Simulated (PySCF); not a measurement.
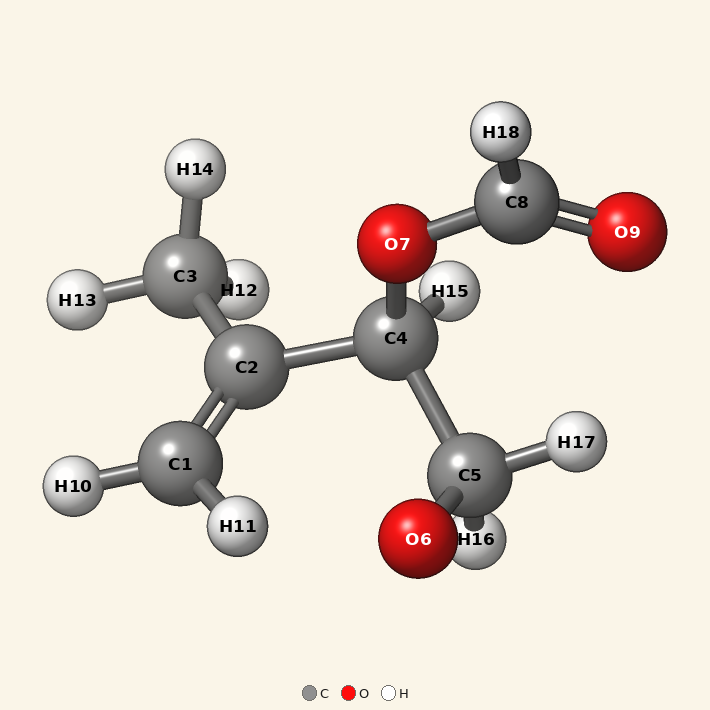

State: neutral, doublet. The computed structure is the end point of a GFN2-xTB optimisation. No frequency run is at hand to confirm it as a minimum. Properties computed with UKS B3LYP, pcH-1 on C H O, non-relativistic (PySCF 2.14.0).

Give the isotropic hyperfine couplings (Fermi-contact term alone) of C1, C2, C3, C4, C5, O6, O7, C8, O9, H10, H11, H12, H13, H14, H15, H16, H17, H18.

```csv
atom,isotope,a_iso (MHz)
C1,13C,28.1
C2,13C,−0.5
C3,13C,11.3
C4,13C,14.6
C5,13C,−41.8
O6,17O,−49.6
O7,17O,0.3
C8,13C,−1.0
O9,17O,−6.1
H10,1H,18.6
H11,1H,13.6
H12,1H,−1.9
H13,1H,0.5
H14,1H,−1.8
H15,1H,−0.5
H16,1H,26.6
H17,1H,313.5
H18,1H,3.5
```

The run warned: orbitally degenerate or nearly so: second-order g, spin-orbit hyperfine and D do not apply.

Run time: the PySCF run behind this (18 atoms in its input) took 81 s of wall time on one thread of Intel Xeon 6975P-C, with a peak memory of 0.97 GiB. The host was shared with other jobs.
